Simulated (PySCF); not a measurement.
Run report: C$_{7}$H$_{14}$, excited-state calculation

System: C$_{7}$H$_{14}$ (2,3-dimethyl-1-pentene).
Method: TDA WP04/6-311G**, vertical, gas phase, core orbitals frozen in the response (PySCF 2.14.0).

The geometry comes from this level: GFN2-xTB. It belongs to a series of runs on one base structure; here: WP04/6-311G**; 1 states, TDA.

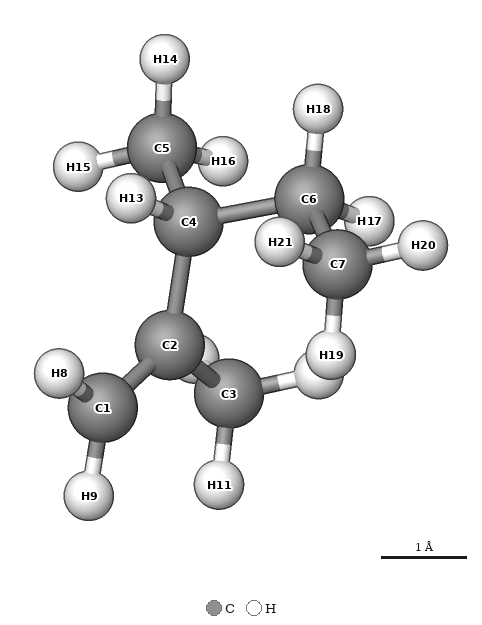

**Figure 1.** The structure as given in the input (ball-and-stick view, seen at a tilt; atoms are numbered from 1 in the order of the input).

The input:
```
{"job": {"kind": "uv", "xc": "WP04", "basis": "6-311G**", "nstates": 1, "ntriplets": 0, "tda": true}, "charge": 0, "multiplicity": 1}
C     -1.029735    -1.719832     0.830269
C     -0.855460    -0.600866     0.144330
C     -1.607089    -0.338031    -1.125775
C      0.103994     0.464785     0.619670
C     -0.586450     1.825390     0.742435
C      1.331923     0.575299    -0.297107
C      2.116986    -0.727634    -0.375313
H     -0.502783    -1.913888     1.749566
H     -1.707328    -2.491017     0.502435
H     -2.326948     0.466664    -0.980250
H     -2.148509    -1.226813    -1.439591
H     -0.931962    -0.042392    -1.926516
H      0.459205     0.171359     1.613945
H      0.080449     2.542471     1.216679
H     -1.485817     1.740494     1.348481
H     -0.859252     2.213504    -0.235874
H      1.017684     0.873798    -1.299227
H      1.980631     1.365115     0.089835
H      1.496146    -1.526282    -0.774387
H      2.986795    -0.609898    -1.017685
H      2.458601    -1.025283     0.613609
```

The first line tells a small driver script what to run in PySCF; the rest is the geometry in Å.

Hardware: 1 CPU thread, shared host.

Run as:
```bash
OMP_NUM_THREADS=1 python <driver script> task.json out
```

What the program printed:
```
coarse grid: 16288 points
cycle   1  E = -282.4374965837  dE =  3.791e-01  |g| = 8.000e-01  |ddm| = 3.399e+00
cycle   2  E = -282.3589123536  dE =  7.858e-02  |g| = 9.610e-01  |ddm| = 1.409e+00
cycle   3  E = -282.6054613414  dE = -2.465e-01  |g| = 1.012e-01  |ddm| = 8.855e-01
cycle   4  E = -282.6067710116  dE = -1.310e-03  |g| = 7.211e-02  |ddm| = 1.275e-01
cycle   5  E = -282.6080443736  dE = -1.273e-03  |g| = 1.220e-02  |ddm| = 5.082e-02
cycle   6  E = -282.6080766062  dE = -3.223e-05  |g| = 4.545e-03  |ddm| = 1.131e-02
cycle   7  E = -282.6080814809  dE = -4.875e-06  |g| = 4.821e-04  |ddm| = 3.354e-03
final grid: 153664 points
cycle   8  E = -282.5982388827  dE = -1.049e-04  |g| = 1.044e-02  |ddm| = 6.175e-02
cycle   9  E = -282.5982258550  dE =  1.303e-05  |g| = 1.251e-02  |ddm| = 1.732e-02
cycle  10  E = -282.5982658926  dE = -4.004e-05  |g| = 1.260e-03  |ddm| = 9.901e-03
cycle  11  E = -282.5982661833  dE = -2.907e-07  |g| = 7.004e-04  |ddm| = 1.435e-03
cycle  12  E = -282.5982663032  dE = -1.200e-07  |g| = 1.206e-04  |ddm| = 4.725e-04
cycle  13  E = -282.5982663063  dE = -3.103e-09  |g| = 4.358e-05  |ddm| = 1.157e-04
cycle  14  E = -282.5982663068  dE = -4.536e-10  |g| = 5.096e-06  |ddm| = 3.652e-05
```

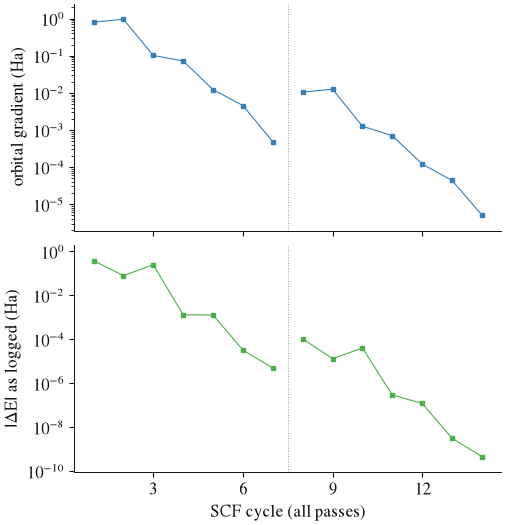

**Figure 2.** Convergence of the self-consistent field: orbital gradient and size of the energy change against the SCF cycle. The dotted line marks the change from a coarse to the final integration grid. The first 7 cycles use a coarse grid, the final grid takes over at cycle 8, and the field converges after 14 cycles in all.

```
converged SCF energy = -282.5982663068

Static polarisability (au): isotropic 75.691, principal 67.661 73.882 85.528

Singlet excitations
state   eV       nm        f      main configurations
  1   7.4224    167.0   0.00540   H->L+1 0.99
```

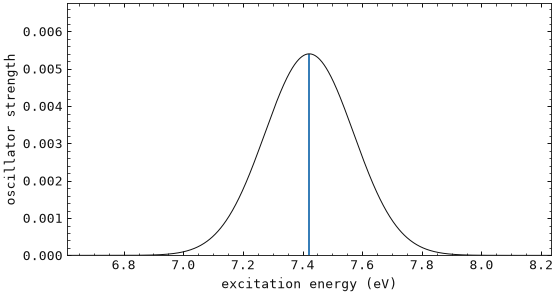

**Figure 3.** Computed excitations as sticks (degenerate states added up, dark ones marked on the axis), with a Gaussian envelope of 0.35 eV full width at half maximum, scaled to the tallest. Of the 1 states the lowest lies at 7.42 eV (f = 0.005); the strongest line is at 7.42 eV, or 167 nm (f = 0.005).

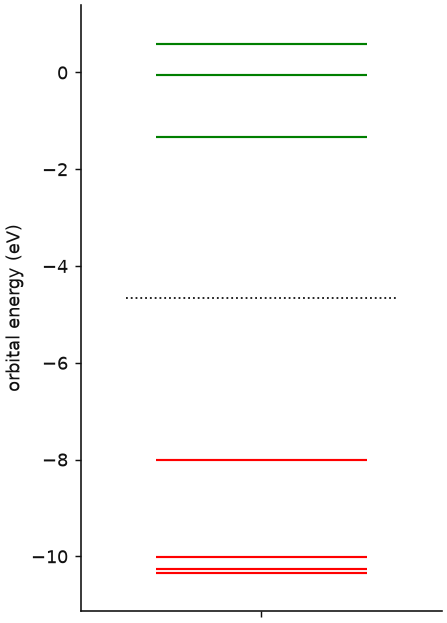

**Figure 4.** Orbital energies near the frontier; the dotted line parts filled from empty levels, and levels within 0.02 eV of each other stand side by side. Highest filled −8.01 eV, lowest empty −1.32 eV, 6.69 eV apart.

Key numbers:

| quantity | value |
| --- | --- |
| outcome | converged |
| total energy | −282.598266 hartree |
| HOMO | −8.01 eV |
| LUMO | −1.32 eV |
| dipole moment | 0.45 D |
| mean polarisability | 75.69 a.u. |
| lowest excitation | 7.42 eV |
| wall time | 26 s |
| peak memory | 0.96 GiB |

Remarks:

Settings noted for this run: WP04/6-311G**; 1 states, TDA.

Hardware: one thread of Arm Neoverse V1. The machine was shared with other jobs.
